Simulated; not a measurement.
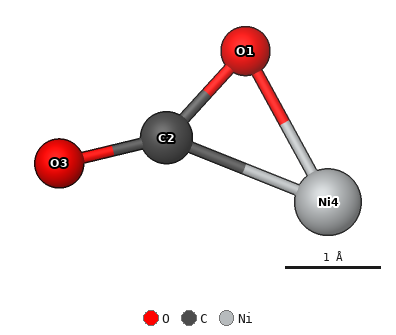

**Figure 1.** The structure (ball-and-stick view, seen at a tilt; atoms are numbered from 1 in the order of the input). Sticks mark near contacts.

## Two runs on CNiO$_{2}$

System: CNiO$_{2}$, charge −1, multiplicity 2.
Method of run 1: UKS PBE0-D4/def2-TZVPPD.

The geometry comes from this level: PBE0-D4/def2-TZVPPD. Text and figures count atoms from 1; the logs count them from 0 in places.

The input, run 1:
```yaml
crystal:
  periodic: [false, false, false]
  atoms:
    - { symbol: O, position_ang: [0.07903248, 0.12517776, 1.26871923] }
    - { symbol: C, position_ang: [-0.38324997, -0.720294, 0.46356388] }
    - { symbol: O, position_ang: [-0.93970265, -1.75235273, 0.33293103] }
    - { symbol: Ni, position_ang: [0.37477014, 0.70383896, -0.42261413] }
magnetization:
  spin_polarized: true
  initial_magnetization: 1
total_charge: -1
basis:
  gaussian: { orbitals: def2-TZVPPD.json }
hamiltonian:
  xc: pbe0
  dispersion: d4
```

Launched with:
```bash
dft run input.yaml --threads 4 --pin off --max-ram 10240MiB --backend cpu --events-out ev --progress --plain --runs-dir out
```

Hardware: 4 threads of Intel Xeon @ 2.50GHz (Skylake/Cascade Lake), 189 GiB of memory available, shared host.

Output (run 1):
```
Engine: dft, x86_64-unknown-linux-gnu
Functional definition: PBE0
  parameter a = 0.25
  parameter kappa = 0.804
  parameter beta = 0.06672455060314922
  exchange = (1 - a)*pbe_x(kappa = kappa, mu = beta*pi^2/3) + a*exact_x
  correlation = pbe_c(beta = beta)
1113 factors; their error is unknown
mean field evaluation 1: about -46163.4810 eV, gradient 2.8e1 eV
mean field evaluation 2: about -46147.3783 eV, gradient 9.4e1 eV
mean field evaluation 4: about -46165.2208 eV, gradient 6.7e0 eV
mean field evaluation 8: about -46165.4111 eV, gradient 3.6e-1 eV
mean field evaluation 16: about -46165.5433 eV, gradient 2.1e-2 eV
mean field evaluation 32: about -46165.5433 eV, gradient 7.2e-5 eV
mean field -46165.54330935 eV, -1696.5524244895 hartree, gradient 3.7e-5 eV, S^2 0.910041; 5 other end points of the search recorded, 0 dependent functions left out
reference -46165.54333669 eV, -1696.5524254940 hartree; 26, 25 occupied and 158, 159 virtual orbitals, 1113 factors
Total energy: -46165.61757970 eV, -1696.5551538744 hartree
```

For run 2 the input was changed thus:
```diff
-  xc: pbe0
+  xc: pbe
```

Predict how the results change.

The total energies belong to different methods, so their difference says nothing on which is more stable or more accurate. The functional changes from PBE0 to PBE.

Output (run 2):
```
Engine: dft, x86_64-unknown-linux-gnu
Functional definition: PBE
  parameter kappa = 0.804
  parameter beta = 0.06672455060314922
  exchange = pbe_x(kappa = kappa, mu = beta*pi^2/3)
  correlation = pbe_c(beta = beta)
1028 factors; their error is unknown
mean field evaluation 1: about -46142.5706 eV, gradient 1.1e2 eV
mean field evaluation 2: about -45873.6308 eV, gradient 3.4e2 eV
mean field evaluation 4: about -46124.9675 eV, gradient 9.8e1 eV
mean field evaluation 8: about -46166.8628 eV, gradient 1.4e-1 eV
mean field evaluation 16: about -46164.0104 eV, gradient 2.5e1 eV
mean field evaluation 32: about -46165.6826 eV, gradient 2.3e-1 eV
mean field evaluation 64: about -46160.1862 eV, gradient 4.5e1 eV
mean field evaluation 96: about -46166.6202 eV, gradient 2.5e0 eV
mean field -46166.84166520 eV, -1696.6001381869 hartree, gradient 5.2e-5 eV, S^2 0.767348; 8 other end points of the search recorded, 0 dependent functions left out
reference -46166.84170087 eV, -1696.6001394978 hartree; 26, 25 occupied and 158, 159 virtual orbitals, 1028 factors
Total energy: -46166.93163107 eV, -1696.6034443715 hartree
```

The two runs side by side:

| quantity | run 1 | run 2 |
| --- | --- | --- |
| outcome | converged | converged |
| total energy (hartree) | −1696.555154 | −1696.603444 |
| ⟨S²⟩ | 0.910 | 0.767 |
| basis functions | 184 | 184 |
| wall time (shared host) | 28 s | 28 s |

For run 1: ⟨S²⟩ is 0.91 against 0.75 for a pure state: the solution is spin-contaminated.
